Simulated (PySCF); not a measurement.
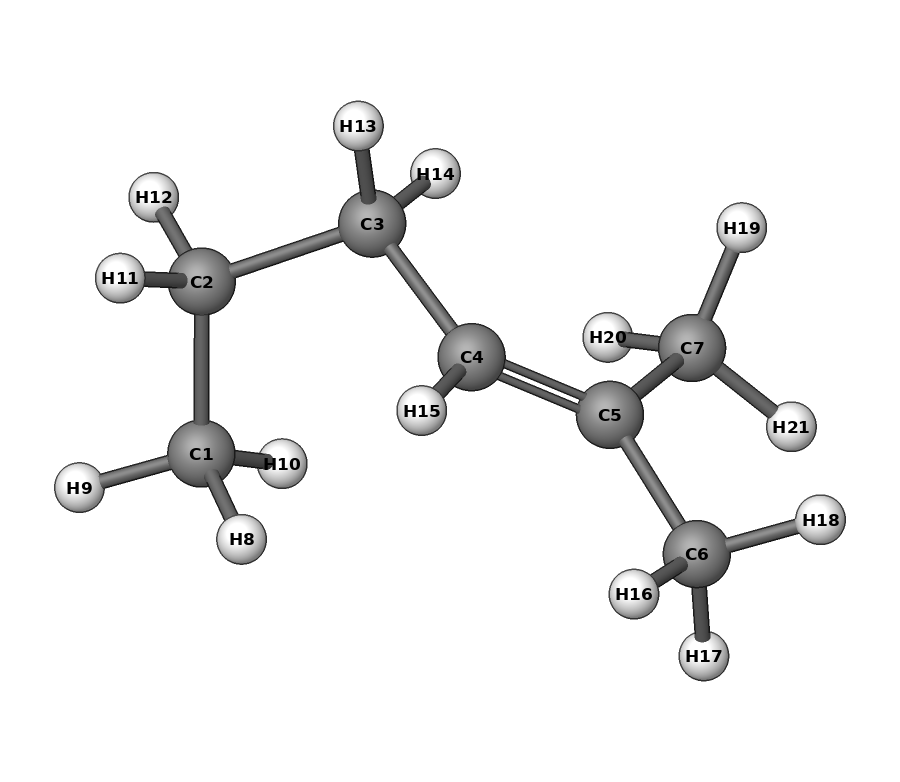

The questions are on isotropic NMR shieldings of the H atoms. Geometry: an image of a reaction path computed with GFN2-xTB, not a minimum. Method: GIAO PBE0/pcSseg-1 NMR shielding, non-relativistic, gas phase (PySCF 2.14.0).

List the isotropic NMR shieldings of the H atoms.

```json
{"atom": "H8", "σ (ppm)": "30.61"}
{"atom": "H9", "σ (ppm)": "30.85"}
{"atom": "H10", "σ (ppm)": "31.30"}
{"atom": "H11", "σ (ppm)": "30.27"}
{"atom": "H12", "σ (ppm)": "30.17"}
{"atom": "H13", "σ (ppm)": "29.55"}
{"atom": "H14", "σ (ppm)": "29.52"}
{"atom": "H15", "σ (ppm)": "26.29"}
{"atom": "H16", "σ (ppm)": "29.96"}
{"atom": "H17", "σ (ppm)": "29.77"}
{"atom": "H18", "σ (ppm)": "29.77"}
{"atom": "H19", "σ (ppm)": "29.80"}
{"atom": "H20", "σ (ppm)": "29.64"}
{"atom": "H21", "σ (ppm)": "30.40"}
```

The PBE0/pcSseg-1 NMR shielding run behind this (21 atoms in its input) took 30 s (wall time) on one thread of Arm Neoverse V1, with a peak memory of 0.87 GiB. The host was shared with other jobs, which can slow a run.
